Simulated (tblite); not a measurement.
# C₂H₆B₂N: frequency calculation

- system: C₂H₆B₂N, multiplicity 2
- method: GFN2-xTB harmonic vibrations, gas phase (tblite 0.8.0)

It belongs to a series of runs on one base structure; here: H removed from sp2 C.

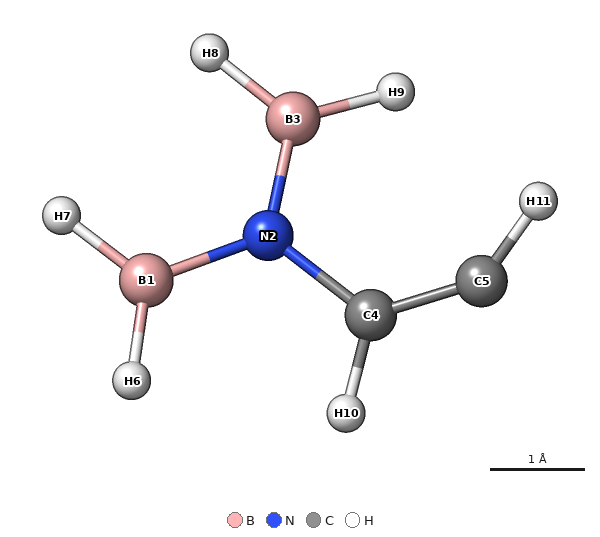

The structure as given in the input (ball-and-stick view, seen at a tilt; atoms are numbered from 1 in the order of the input). Bond lengths as drawn: B–H 1.17 Å, B–N 1.41 to 1.42 Å, C–C 1.29 Å, C–H 1.06 to 1.09 Å and C–N 1.44 Å.

## Key numbers

| quantity | value |
| --- | --- |
| outcome | converged |
| total energy | −344.2417 eV |
| zero-point energy | 47.8350 kcal/mol |
| hardware | 1 CPU thread, shared host |
| peak memory | 0.18 GiB |

## Input file
```
{"job": {"kind": "ir", "xc": "GFN2-xTB", "basis": "xTB"}, "charge": 0, "multiplicity": 2}
B     -1.305753    -1.032984     0.155741
N     -0.288157    -0.066196    -0.022674
B     -0.510349     1.329089     0.094505
C      1.024317    -0.542153    -0.372293
C      2.157533     0.010643    -0.089831
H     -1.078119    -2.167007    -0.031159
H     -2.365082    -0.677715     0.493574
H     -1.564266     1.705616     0.427553
H      0.349756     2.077340    -0.168585
H      0.997384    -1.490641    -0.899708
H      2.588160     0.856678     0.386914
```

The first line tells a small driver script what to run in tblite; the rest is the geometry in Å.

Launch command:
```bash
OMP_NUM_THREADS=1 python <driver script> task.json out
```

## Output
```
mode    cm-1     km/mol
  1      72.0      0.17
  2     242.1      0.71
  3     278.5      0.37
  4     364.6      0.52
  5     382.1      0.78
  6     408.5      0.83
  7     478.6      7.18
  8     606.5     10.78
  9     707.6     48.92
 10     842.9     26.54
 11     848.3    246.69
 12     853.2     45.88
 13     880.4      4.28
 14     909.8     21.50
 15     925.8     13.69
 16    1141.2     22.36
 17    1154.7      3.83
 18    1229.2     38.34
 19    1267.9     70.81
 20    1353.2    294.81
 21    1688.0     10.61
 22    2624.3    161.01
 23    2639.4     73.71
 24    2672.2     13.08
 25    2682.1    253.43
 26    2986.0     13.64
 27    3222.2      4.70
```

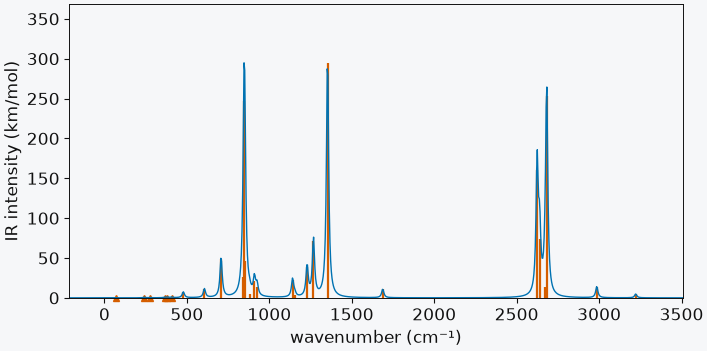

Harmonic infrared spectrum, unscaled: sticks (degenerate modes added up, dark ones marked on the axis) with a Lorentzian envelope of 16 cm⁻¹ full width, scaled to the tallest stick. 27 modes from 72 to 3222 cm⁻¹, none imaginary. The strongest line is at 1353 cm⁻¹ (295 km/mol).

Time and hardware: the GFN2-xTB harmonic vibrations run behind this (11 atoms in its input) took 0.17 s of wall time on one thread of Arm Neoverse V1. The machine was shared with other jobs.
